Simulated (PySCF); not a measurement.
C5H8O2SSi

```xyz
17

O    -4.6136    0.8377    0.0202
C    -3.4143    0.7339    0.0169
Si   -2.5140   -0.9247   -0.2745
O    -0.9768   -0.4275   -0.1210
C     0.1965   -1.1043   -0.2181
C     1.3564   -0.4883   -0.0347
C     1.7368    0.9241    0.2908
C     3.2438    0.6473    0.2933
S     2.9951   -1.1310   -0.1055
H    -2.7918    1.6400    0.1902
H    -2.8841   -1.9106    0.7408
H    -2.7962   -1.4491   -1.6109
H     0.1402   -2.1580   -0.4501
H     1.3491    1.2591    1.2539
H     1.4210    1.6379   -0.4713
H     3.8091    1.1527   -0.4854
H     3.7356    0.7728    1.2544
```

Geometry: GFN2-xTB.

Computed with PySCF 2.14.0, PBE0/pcSseg-1, SCF density, gas phase, non-relativistic.

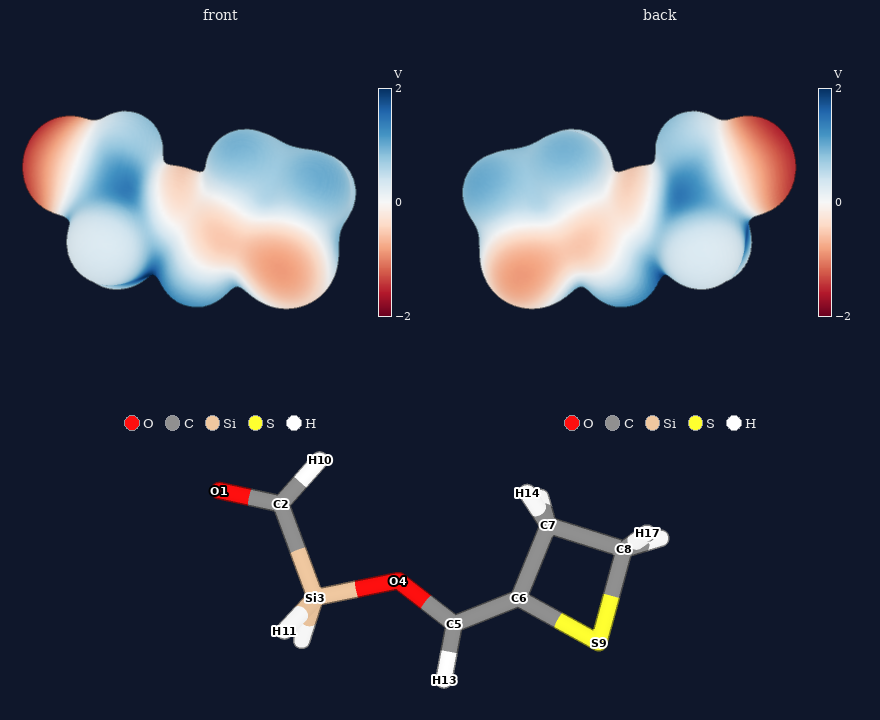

Figure 1. The electrostatic potential painted on the density surface at 0.002 e/bohr³, seen from the front and from behind; red is negative and blue positive. The bare structure is drawn below in the same view.

Question: Describe the electrostatic potential map.

Answer: The most negative region (about −1.5 V) lies over O1, the most positive (about +1.8 V) over Si3. O1 is a likely acceptor of a hydrogen bond.

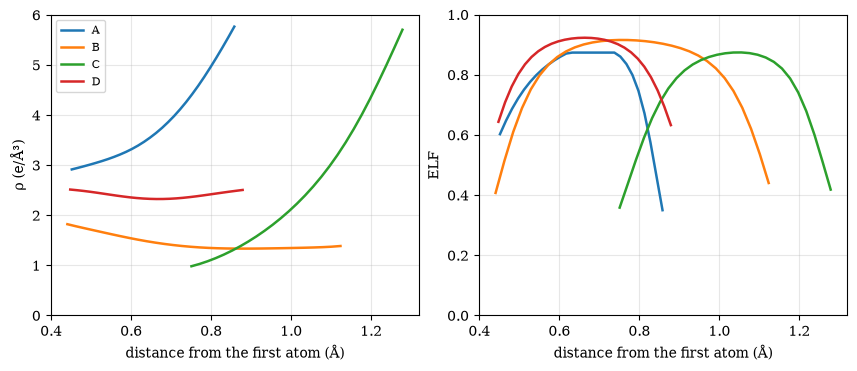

Figure 2. Total electron density and ELF along straight lines between neighbouring atoms. The curves leave out the atomic cores.

Question: Which curve belongs to which contact (C–C, C–O, C–S and Si–O)? The first atom named is at distance zero.

Answer: Curve A: C–O (1.20 Å): ρ at the midpoint is about 3.3 e/Å³; the ELF peaks at about 0.85 between the atoms (a short, multiple covalent bond). Curve B: C–S (1.76 Å): the density is about 1.3 e/Å³ at the midpoint; the ELF peaks at about 0.90 between the atoms, as expected for a shared electron pair. Curve C: Si–O (1.62 Å): ρ at the midpoint is about 1.1 e/Å³; the ELF peaks at about 0.85 between the atoms; a short, strongly polar bond. Curve D: C–C (1.33 Å): the density is about 2.3 e/Å³ at the midpoint; the ELF peaks at about 0.90 between the atoms; a short, multiple covalent bond.

Timing: the PBE0/pcSseg-1 NMR shielding run behind this (17 atoms in its input) took 63 s of wall time on one thread of Intel Xeon, with a peak memory of 1 GiB. The host was shared with other jobs, which can slow a run.
